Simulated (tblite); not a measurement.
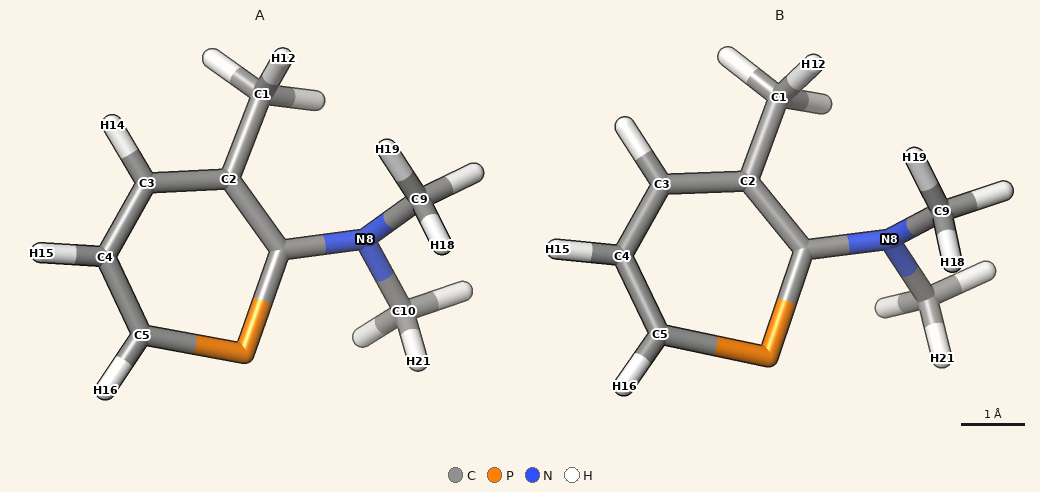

Two geometries of C₈H₁₂NP, drawn at one scale. One is the start of a relaxation, the other its converged end. A stick model, seen at a tilt.

Computed with GFN2-xTB geometry optimisation, gas phase (tblite 0.8.0). 

> Which one is relaxed?

Structure A is the relaxed one. An H atom moves most after the best rigid fit: 0.56 Å. By element the largest moves are H 0.56 Å, C 0.34 Å, P 0.31 Å, N 0.16 Å. Some distances before and after: C–P 1.867 → 1.762 Å, C–P 1.826 → 1.728 Å, C–C 1.426 → 1.389 Å, C–H 1.110 → 1.086 Å. Among the angles between lasting bonds that change: C–N–C 116.5° → 111.2°, C–N–C 118.6° → 115.8°, H–C–H 106.4° → 109.1°. Groups turn about C–N by about 20°. Over 102 geometry steps the energy falls by 12.0 kcal/mol. Cost: 0.92 s on 1 thread of Arm Neoverse V1, on a shared host.
